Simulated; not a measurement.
**GaIr: geometry relaxation (part 1 of 2)**

The run: geometry relaxation of GaIr (2 atoms in the cell). Method and program: DFT PBE, scalar-relativistic, plane waves, PAW, no spin polarisation.

The structure was made by a generator, so it may or may not be a known phase. Figures and captions count atoms from 1; the log counts them from 0 in places.

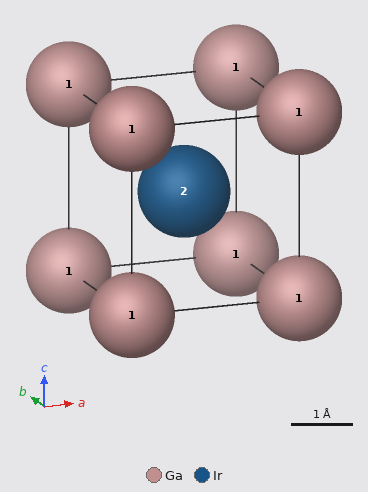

**Figure 1.** The starting structure (spheres-only view of the cell of the calculation, seen slightly off an axis; atoms are numbered from 1 in the order of the input).

**Results in brief**

| quantity | value |
| --- | --- |
| outcome | converged |
| space group (tolerance 0.01 Å) | P4/mmm (123) → Pm-3m (221) |
| electrons treated | 30 |
| free energy | −15719.0572 eV |
| Fermi energy | 19.835 eV |
| gap on the k-point mesh | none (metallic) |
| pressure | 0.00 GPa |
| final volume | 28.57 Å³ |
| largest force (length of the vector) at the end | under 0.001 eV/Å |
| final cell | a = 3.057 Å, b = 3.057 Å, c = 3.056 Å, α = 90.00°, β = 90.00°, γ = 90.00° |
| hardware | 1 thread of Arm Neoverse V2, 24 GiB of memory available, shared host |
| wall time | 2.3 min |
| peak memory | 0.55 GiB |

**Notes**

Spin–orbit coupling is left out, which matters for Ir.

**Input**
```yaml
crystal:
  lattice:
    - [2.9803555784, 0.0, 0.0]
    - [0.0, 2.9803555784, 0.0]
    - [0.0, 0.0, 3.2196730252]
  atoms:
    - { symbol: Ga, position: [0.0, 0.0, 0.0] }
    - { symbol: Ir, position: [0.5, 0.5, 0.5] }
basis:
  ecutwfc: 420
kpoints:
  mp_grid: { grid: [18, 18, 18] }
hamiltonian:
  xc: pbe
scf:
  occupations: { method: gaussian, width: 0.1 }
output:
  forces: true
  stress: true
  eigenvalues: true
relax:
  adjacent_minimum: "off"
  f_tol: 0.01
  max_steps: 80
  cell: { stress_tol: 0.05 }
```

Launch command:
```bash
dft run input.yaml --threads 1 --pin off --max-ram 2560MiB --backend cpu --events-out ev --progress --plain --runs-dir out
```

**Output**
```
Engine: dft, aarch64-unknown-linux-gnu
Pseudopotentials: kind: paw
Pseudopotential: Ga, paw, valence charge 13, recommended cutoff 420 eV (normal), Ga.paw
Pseudopotential: Ir, paw, valence charge 17, recommended cutoff 420 eV (normal), Ir.paw
Functional definition: PBE
  parameter kappa = 0.804
  parameter beta = 0.06672455060314922
  exchange = pbe_x(kappa = kappa, mu = beta*pi^2/3)
  correlation = pbe_c(beta = beta)
Crystal: 2 atoms, lattice volume = 28.599 Å³
Basis set: ecut = 420 eV, 551 PW (Γ), exchange–correlation on 40×40×48 points (8 copies of the dense FFT grid, shifted against one another)
Bands: 19, of which v1, the nominal top of the filled ones, is band 15 counted from 1 (14 counted from 0)
Symmetry: 16 space group operations
Space group: P4/mmm (ITA 123), of the structure as read, at distance tolerance 3.1e-5 Å
k-points: 550 of 5832
Non-local potential: Ga, projectors of the file, l = 0: 2, l = 1: 2, l = 2: 3, l = 3: 1
Non-local potential: Ir, projectors of the file, l = 0: 3, l = 1: 2, l = 2: 2, l = 3: 1
PAW form: soft (Blöchl's): semilocal exchange-correlation on the pseudo side does not see the compensation charge
PAW one-centre angular grid: Ga, 590 points (default); XC on 64 Gauss nodes
PAW one-centre angular grid: Ir, 590 points (default); XC on 64 Gauss nodes
Initial density: superposition of atomic densities (neutral atoms: chi_scale 0, normalization atom), corrected by the library's trained network
Initial wavefunctions: pseudopotential atomic-orbital guess
Functional: x = pbe(κ = 0.804, μ = 0.2195149727645171), c = pbe(β = 0.06672455060314922)
SCF iter   1: F=—  HF=-15719.052794 eV  |F-HF|=—  |Δ(HF+E_count)|=         —  Δρ=2.23e-3  dr2=4.73e-4  ethr=1.77e-3  ⟨swp⟩=4.7  Hψ=42312  notcnv=0
preconditioner: auto → none  [metal: Δε(μ)=0.010 eV  Ē_g=14.195 eV  σ=0.100 eV  W_gap=0.06  n_scr=6 (ndim 8)  ℏωp=32.6 eV  f_vac=0.000  D(μ)=0.79/eV (n_scr^D=6)  sad-step TF]
SCF iter   2: F=—  HF=-15719.053469 eV  |F-HF|=—  |Δ(HF+E_count)|=   6.75e-4  Δρ=1.36e-3  dr2=2.28e-4  ethr=1.58e-6  ⟨swp⟩=2.5  Hψ=23259  notcnv=0
SCF iter   3: F=—  HF=-15719.053609 eV  |F-HF|=—  |Δ(HF+E_count)|=   1.39e-4  Δρ=2.05e-4  dr2=4.47e-6  ethr=7.59e-7  ⟨swp⟩=2.2  Hψ=14773  notcnv=0
SCF iter   4: F=—  HF=-15719.053572 eV  |F-HF|=—  |Δ(HF+E_count)|=   3.65e-5  Δρ=1.03e-4  dr2=1.05e-6  ethr=1.49e-8  ⟨swp⟩=2.0  Hψ=16141  notcnv=0
iter 5 did not close the SCF: its close was put off for the readings that it lacked (scf_convergence_deferred on its scf_iter line)
SCF iter   5: F=-15719.053572 eV  HF=-15719.053572 eV  |F-HF|=2.39e-8  |Δ(HF+E_count)|=   2.31e-7  Δρ=2.76e-5  dr2=5.34e-8  ethr=3.48e-9  ⟨swp⟩=2.0  Hψ=13906  notcnv=0
SCF iter   6: F=-15719.053572 eV  HF=-15719.053572 eV  |F-HF|=3.82e-11  |Δ(HF+E_count)|=   3.58e-8  Δρ=3.84e-6  dr2=1.91e-9  ethr=1.78e-10  ⟨swp⟩=3.0  Hψ=38339  notcnv=0
SCF 1 converged in 6 iterations: F = -15719.053572 eV  dr2 = 1.91e-9
  greatest PAW one-centre occupation: 1.000 electrons in one spin orbital (limit 2), on the Ir atom at site 1 (counted from 0), in its partial waves of l = 0
relax step   1: F+E_penalty+E_count = -15719.05357193 eV  Δ(F+E_penalty+E_count) = +0.000e0 eV  max|allowed force component| = 9.516e-30 eV/Å  Δτ_max = 0.0000 Å  P = -0.074 GPa  Ω = 28.599 Å³  (6 SCF iters, dr2 threshold 1.00e-7 eV, accepted)
Crystal: 2 atoms, lattice volume = 28.587 Å³
Initial density: handed on by an earlier stage of this run
Initial wavefunctions: those handed on with the density
iter 1 solved again at ethr=8.48e-7 eV; its pass at ethr=3.10e-3 eV (dr2=2.54e-4 eV) is discarded
SCF iter   1: F=—  HF=-15719.054388 eV  |F-HF|=—  |Δ(HF+E_count)|=         —  Δρ=1.12e-3  dr2=1.31e-4  ethr=8.48e-7  ⟨swp⟩=2.2  Hψ=56437  notcnv=0
preconditioner: auto → none  [metal: Δε(μ)=0.007 eV  Ē_g=14.195 eV  σ=0.100 eV  W_gap=0.04  n_scr=6 (ndim 8)  ℏωp=32.6 eV  f_vac=0.000  D(μ)=0.82/eV (n_scr^D=6)]
SCF iter   2: F=—  HF=-15719.054341 eV  |F-HF|=—  |Δ(HF+E_count)|=   4.70e-5  Δρ=4.95e-4  dr2=1.79e-5  ethr=4.38e-7  ⟨swp⟩=1.1  Hψ=10797  notcnv=0
SCF iter   3: F=—  HF=-15719.054341 eV  |F-HF|=—  |Δ(HF+E_count)|=   1.63e-7  Δρ=9.70e-5  dr2=1.35e-6  ethr=5.98e-8  ⟨swp⟩=2.0  Hψ=13259  notcnv=0
iter 4 did not close the SCF: its close was put off for the readings that it lacked (scf_convergence_deferred on its scf_iter line)
SCF iter   4: F=-15719.054340 eV  HF=-15719.054341 eV  |F-HF|=2.56e-8  |Δ(HF+E_count)|=   7.19e-7  Δρ=2.41e-5  dr2=5.42e-8  ethr=4.48e-9  ⟨swp⟩=2.0  Hψ=16625  notcnv=0
iter 5 did not close the SCF: its close was put off for the readings that it lacked (scf_convergence_deferred on its scf_iter line)
SCF iter   5: F=-15719.054341 eV  HF=-15719.054341 eV  |F-HF|=2.49e-10  |Δ(HF+E_count)|=   1.32e-9  Δρ=3.54e-6  dr2=2.02e-9  ethr=1.81e-10  ⟨swp⟩=2.0  Hψ=14166  notcnv=0
SCF iter   6: F=-15719.054341 eV  HF=-15719.054341 eV  |F-HF|=9.09e-12  |Δ(HF+E_count)|=  4.18e-10  Δρ=4.86e-7  dr2=1.55e-11  ethr=6.74e-12  ⟨swp⟩=1.8  Hψ=29272  notcnv=0
SCF 2 converged in 6 iterations: F = -15719.054341 eV  dr2 = 1.55e-11
relax step   2: F+E_penalty+E_count = -15719.05434052 eV  Δ(F+E_penalty+E_count) = -7.686e-4 eV  max|allowed force component| = 1.990e-28 eV/Å  Δτ_max = 0.0000 Å  P = -0.016 GPa  Ω = 28.587 Å³  energy of the carried Pulay correction = +9.707e-7 eV  (6 SCF iters, dr2 threshold 2.00e-7 eV, accepted)
Crystal: 2 atoms, lattice volume = 28.586 Å³
Basis set: ecut = 420 eV, 563 PW (Γ), exchange–correlation on 40×40×48 points (8 copies of the dense FFT grid, shifted against one another)
iter 1 solved again at ethr=3.66e-6 eV; its pass at ethr=3.10e-3 eV (dr2=1.10e-3 eV) is discarded
SCF iter   1: F=—  HF=-15719.055481 eV  |F-HF|=—  |Δ(HF+E_count)|=         —  Δρ=2.75e-3  dr2=7.58e-4  ethr=3.66e-6  ⟨swp⟩=2.1  Hψ=64914  notcnv=0
preconditioner: auto → none  [metal: Δε(μ)=0.005 eV  Ē_g=14.193 eV  σ=0.100 eV  W_gap=0.03  n_scr=6 (ndim 8)  ℏωp=32.6 eV  f_vac=0.000  D(μ)=0.89/eV (n_scr^D=6)]
SCF iter   2: F=—  HF=-15719.055386 eV  |F-HF|=—  |Δ(HF+E_count)|=   9.53e-5  Δρ=1.19e-3  dr2=1.05e-4  ethr=2.53e-6  ⟨swp⟩=1.0  Hψ=10460  notcnv=0
SCF iter   3: F=—  HF=-15719.055363 eV  |F-HF|=—  |Δ(HF+E_count)|=   2.34e-5  Δρ=1.93e-4  dr2=3.31e-6  ethr=3.50e-7  ⟨swp⟩=2.5  Hψ=16737  notcnv=0
SCF iter   4: F=—  HF=-15719.055361 eV  |F-HF|=—  |Δ(HF+E_count)|=   1.15e-6  Δρ=6.30e-5  dr2=4.71e-7  ethr=1.10e-8  ⟨swp⟩=2.1  Hψ=16147  notcnv=0
iter 5 did not close the SCF: its close was put off for the readings that it lacked (scf_convergence_deferred on its scf_iter line)
SCF iter   5: F=-15719.055361 eV  HF=-15719.055361 eV  |F-HF|=3.18e-9  |Δ(HF+E_count)|=   1.47e-7  Δρ=9.27e-6  dr2=9.64e-9  ethr=1.57e-9  ⟨swp⟩=2.0  Hψ=14309  notcnv=0
SCF iter   6: F=-15719.055361 eV  HF=-15719.055361 eV  |F-HF|=1.76e-10  |Δ(HF+E_count)|=   4.50e-9  Δρ=1.82e-6  dr2=3.37e-10  ethr=3.21e-11  ⟨swp⟩=2.6  Hψ=36794  notcnv=0
SCF 3 converged in 6 iterations: F = -15719.055361 eV  dr2 = 3.37e-10
relax step   3: F+E_penalty+E_count = -15719.05536131 eV  Δ(F+E_penalty+E_count) = -1.021e-3 eV  max|allowed force component| = 1.292e-29 eV/Å  Δτ_max = 0.0000 Å  P = -0.070 GPa  Ω = 28.586 Å³  energy of the carried Pulay correction = -1.162e-5 eV  (6 SCF iters, dr2 threshold 2.00e-7 eV, accepted)
Crystal: 2 atoms, lattice volume = 28.522 Å³
Basis set: ecut = 420 eV, 555 PW (Γ), exchange–correlation on 40×40×48 points (8 copies of the dense FFT grid, shifted against one another)
iter 1 solved again at ethr=5.74e-6 eV; its pass at ethr=3.10e-3 eV (dr2=1.72e-3 eV) is discarded
SCF iter   1: F=—  HF=-15719.056467 eV  |F-HF|=—  |Δ(HF+E_count)|=         —  Δρ=4.15e-3  dr2=1.61e-3  ethr=5.74e-6  ⟨swp⟩=2.0  Hψ=67574  notcnv=0
preconditioner: auto → none  [metal: Δε(μ)=0.003 eV  Ē_g=14.202 eV  σ=0.100 eV  W_gap=0.01  n_scr=6 (ndim 8)  ℏωp=32.6 eV  f_vac=0.000  D(μ)=0.85/eV (n_scr^D=6)]
SCF iter   2: F=—  HF=-15719.056279 eV  |F-HF|=—  |Δ(HF+E_count)|=   1.88e-4  Δρ=1.81e-3  dr2=2.44e-4  ethr=5.35e-6  ⟨swp⟩=1.0  Hψ=10455  notcnv=0
SCF iter   3: F=—  HF=-15719.056290 eV  |F-HF|=—  |Δ(HF+E_count)|=   1.13e-5  Δρ=2.54e-4  dr2=5.39e-6  ethr=8.12e-7  ⟨swp⟩=2.9  Hψ=17909  notcnv=0
SCF iter   4: F=—  HF=-15719.056278 eV  |F-HF|=—  |Δ(HF+E_count)|=   1.26e-5  Δρ=9.46e-5  dr2=1.07e-6  ethr=1.80e-8  ⟨swp⟩=2.6  Hψ=20335  notcnv=0
iter 5 did not close the SCF: its close was put off for the readings that it lacked (scf_convergence_deferred on its scf_iter line)
SCF iter   5: F=-15719.056277 eV  HF=-15719.056277 eV  |F-HF|=1.28e-8  |Δ(HF+E_count)|=   3.45e-7  Δρ=1.60e-5  dr2=4.09e-8  ethr=3.56e-9  ⟨swp⟩=2.2  Hψ=15731  notcnv=0
SCF iter   6: F=-15719.056277 eV  HF=-15719.056277 eV  |F-HF|=5.78e-10  |Δ(HF+E_count)|=   3.18e-9  Δρ=3.78e-6  dr2=1.61e-9  ethr=1.36e-10  ⟨swp⟩=3.2  Hψ=41074  notcnv=0
SCF 4 converged in 6 iterations: F = -15719.056277 eV  dr2 = 1.61e-9
relax step   4: F+E_penalty+E_count = -15719.05627746 eV  Δ(F+E_penalty+E_count) = -9.162e-4 eV  max|allowed force component| = 9.565e-30 eV/Å  Δτ_max = 0.0000 Å  P = +0.367 GPa  Ω = 28.522 Å³  energy of the carried Pulay correction = +5.889e-6 eV  (6 SCF iters, dr2 threshold 2.00e-7 eV, accepted)
Crystal: 2 atoms, lattice volume = 28.546 Å³
Basis set: ecut = 420 eV, 561 PW (Γ), exchange–correlation on 40×40×48 points (8 copies of the dense FFT grid, shifted against one another)
iter 1 solved again at ethr=1.73e-5 eV; its pass at ethr=3.10e-3 eV (dr2=5.18e-3 eV) is discarded
SCF iter   1: F=—  HF=-15719.030533 eV  |F-HF|=—  |Δ(HF+E_count)|=         —  Δρ=8.09e-3  dr2=5.23e-3  ethr=1.73e-5  ⟨swp⟩=2.2  Hψ=83379  notcnv=0
preconditioner: auto → none  [metal: Δε(μ)=0.002 eV  Ē_g=14.185 eV  σ=0.100 eV  W_gap=0.01  n_scr=6 (ndim 8)  ℏωp=32.6 eV  f_vac=0.000  D(μ)=1.20/eV (n_scr^D=6)]
SCF iter   2: F=—  HF=-15719.030006 eV  |F-HF|=—  |Δ(HF+E_count)|=   5.27e-4  Δρ=3.99e-3  dr2=1.02e-3  ethr=1.73e-5  ⟨swp⟩=1.1  Hψ=10780  notcnv=0
SCF iter   3: F=—  HF=-15719.030084 eV  |F-HF|=—  |Δ(HF+E_count)|=   7.84e-5  Δρ=3.20e-4  dr2=8.86e-6  ethr=3.40e-6  ⟨swp⟩=2.1  Hψ=14567  notcnv=0
SCF iter   4: F=—  HF=-15719.030130 eV  |F-HF|=—  |Δ(HF+E_count)|=   4.56e-5  Δρ=4.81e-5  dr2=2.89e-7  ethr=2.95e-8  ⟨swp⟩=2.4  Hψ=18999  notcnv=0
iter 5 did not close the SCF: its close was put off for the readings that it lacked (scf_convergence_deferred on its scf_iter line)
SCF iter   5: F=-15719.030130 eV  HF=-15719.030130 eV  |F-HF|=1.50e-7  |Δ(HF+E_count)|=   8.04e-8  Δρ=2.26e-5  dr2=7.44e-8  ethr=9.62e-10  ⟨swp⟩=3.0  Hψ=20903  notcnv=0
SCF iter   6: F=-15719.030130 eV  HF=-15719.030130 eV  |F-HF|=9.13e-10  |Δ(HF+E_count)|=   5.05e-8  Δρ=6.32e-6  dr2=3.37e-9  ethr=2.48e-10  ⟨swp⟩=3.9  Hψ=52874  notcnv=0
SCF 5 converged in 6 iterations: F = -15719.030130 eV  dr2 = 3.37e-9
relax step   5: F+E_penalty+E_count = -15719.03012961 eV  Δ(F+E_penalty+E_count) = +2.615e-2 eV  max|allowed force component| = 9.959e-30 eV/Å  Δτ_max = 0.0000 Å  P = +0.526 GPa  Ω = 28.546 Å³  energy of the carried Pulay correction = -5.908e-5 eV  (6 SCF iters, dr2 threshold 2.00e-7 eV, rejected (line search))
Crystal: 2 atoms, lattice volume = 28.566 Å³
Basis set: ecut = 420 eV, 579 PW (Γ), exchange–correlation on 40×40×48 points (8 copies of the dense FFT grid, shifted against one another)
iter 1 solved again at ethr=1.30e-5 eV; its pass at ethr=3.10e-3 eV (dr2=3.91e-3 eV) is discarded
SCF iter   1: F=—  HF=-15719.057763 eV  |F-HF|=—  |Δ(HF+E_count)|=         —  Δρ=6.25e-3  dr2=3.97e-3  ethr=1.30e-5  ⟨swp⟩=1.9  Hψ=75749  notcnv=0
preconditioner: auto → none  [metal: Δε(μ)=0.008 eV  Ē_g=14.189 eV  σ=0.100 eV  W_gap=0.04  n_scr=6 (ndim 8)  ℏωp=32.6 eV  f_vac=0.000  D(μ)=0.69/eV (n_scr^D=6)]
SCF iter   2: F=—  HF=-15719.057042 eV  |F-HF|=—  |Δ(HF+E_count)|=   7.21e-4  Δρ=3.08e-3  dr2=5.82e-4  ethr=1.30e-5  ⟨swp⟩=2.1  Hψ=13108  notcnv=0
SCF iter   3: F=—  HF=-15719.057095 eV  |F-HF|=—  |Δ(HF+E_count)|=   5.27e-5  Δρ=5.77e-4  dr2=2.12e-5  ethr=1.94e-6  ⟨swp⟩=2.1  Hψ=16480  notcnv=0
SCF iter   4: F=—  HF=-15719.057103 eV  |F-HF|=—  |Δ(HF+E_count)|=   8.71e-6  Δρ=1.44e-4  dr2=3.40e-6  ethr=7.06e-8  ⟨swp⟩=2.6  Hψ=19827  notcnv=0
SCF iter   5: F=—  HF=-15719.057100 eV  |F-HF|=—  |Δ(HF+E_count)|=   3.05e-6  Δρ=2.44e-5  dr2=5.91e-8  ethr=1.13e-8  ⟨swp⟩=2.7  Hψ=18945  notcnv=0
SCF iter   6: F=—  HF=-15719.057099 eV  |F-HF|=—  |Δ(HF+E_count)|=   1.31e-6  Δρ=2.94e-6  dr2=1.14e-9  ethr=1.97e-10  ⟨swp⟩=2.3  Hψ=17310  notcnv=0
SCF iter   7: F=—  HF=-15719.057099 eV  |F-HF|=—  |Δ(HF+E_count)|=  2.33e-10  Δρ=3.78e-7  dr2=2.11e-11  ethr=3.80e-12  ⟨swp⟩=2.1  Hψ=18407  notcnv=0
SCF iter   8: F=-15719.057099 eV  HF=-15719.057099 eV  |F-HF|=0.00e0  |Δ(HF+E_count)|=  3.64e-12  Δρ=5.87e-8  dr2=3.63e-13  ethr=1.00e-12  ⟨swp⟩=6.1  Hψ=54323  notcnv=0
the search or the solves at the SCF's close seem to have found levels that the self-consistency loop had missed (the run counts 2). By its estimate they hold under 1e-12 electrons; where the run keeps them, the occupations were computed again with them
SCF 6 converged in 8 iterations: F = -15719.057099 eV  dr2 = 3.63e-13
relax step   6: F+E_penalty+E_count = -15719.05709889 eV  Δ(F+E_penalty+E_count) = -8.214e-4 eV  max|allowed force component| = 7.810e-29 eV/Å  Δτ_max = 0.0000 Å  P = +0.015 GPa  Ω = 28.566 Å³  energy of the carried Pulay correction = -2.928e-5 eV  (8 SCF iters, accepted)
Crystal: 2 atoms, lattice volume = 28.574 Å³
Basis set: ecut = 420 eV, 587 PW (Γ), exchange–correlation on 40×40×48 points (8 copies of the dense FFT grid, shifted against one another)
iter 1 solved again at ethr=1.08e-7 eV; its pass at ethr=3.10e-3 eV (dr2=3.24e-5 eV) is discarded
SCF iter   1: F=—  HF=-15719.057229 eV  |F-HF|=—  |Δ(HF+E_count)|=         —  Δρ=4.37e-4  dr2=1.33e-5  ethr=1.08e-7  ⟨swp⟩=3.0  Hψ=66432  notcnv=0
preconditioner: auto → none  [metal: Δε(μ)=0.001 eV  Ē_g=14.181 eV  σ=0.100 eV  W_gap=0.00  n_scr=6 (ndim 8)  ℏωp=32.6 eV  f_vac=0.000  D(μ)=0.68/eV (n_scr^D=6)]
SCF iter   2: F=—  HF=-15719.057233 eV  |F-HF|=—  |Δ(HF+E_count)|=   3.37e-6  Δρ=2.12e-4  dr2=2.84e-6  ethr=4.42e-8  ⟨swp⟩=1.0  Hψ=10456  notcnv=0
iter 3 did not close the SCF: its close was put off for the readings that it lacked (scf_convergence_deferred on its scf_iter line)
SCF iter   3: F=-15719.057233 eV  HF=-15719.057233 eV  |F-HF|=6.82e-9  |Δ(HF+E_count)|=   1.72e-7  Δρ=9.85e-6  dr2=9.92e-9  ethr=9.47e-9  ⟨swp⟩=2.0  Hψ=13645  notcnv=0
iter 4 did not close the SCF: its close was put off for the readings that it lacked (scf_convergence_deferred on its scf_iter line)
SCF iter   4: F=-15719.057233 eV  HF=-15719.057233 eV  |F-HF|=1.02e-8  |Δ(HF+E_count)|=   1.05e-8  Δρ=4.80e-6  dr2=3.94e-9  ethr=3.31e-11  ⟨swp⟩=3.2  Hψ=22351  notcnv=0
iter 5 did not close the SCF: its close was put off for the readings that it lacked (scf_convergence_deferred on its scf_iter line)
SCF iter   5: F=-15719.057233 eV  HF=-15719.057233 eV  |F-HF|=3.64e-12  |Δ(HF+E_count)|=   3.61e-9  Δρ=9.63e-7  dr2=8.13e-11  ethr=1.31e-11  ⟨swp⟩=2.9  Hψ=18782  notcnv=0
SCF iter   6: F=-15719.057233 eV  HF=-15719.057233 eV  |F-HF|=3.64e-12  |Δ(HF+E_count)|=  3.27e-11  Δρ=1.84e-7  dr2=2.23e-12  ethr=1.00e-12  ⟨swp⟩=1.7  Hψ=28416  notcnv=0
SCF 7 converged in 6 iterations: F = -15719.057233 eV  dr2 = 2.23e-12
relax step   7: F+E_penalty+E_count = -15719.05723297 eV  Δ(F+E_penalty+E_count) = -1.341e-4 eV  max|allowed force component| = 1.588e-29 eV/Å  Δτ_max = 0.0000 Å  P = -0.052 GPa  Ω = 28.574 Å³  energy of the carried Pulay correction = -3.660e-5 eV  (6 SCF iters, dr2 threshold 1.76e-7 eV, accepted)
Crystal: 2 atoms, lattice volume = 28.567 Å³
iter 1 solved again at ethr=1.07e-7 eV; its pass at ethr=3.10e-3 eV (dr2=3.20e-5 eV) is discarded
```
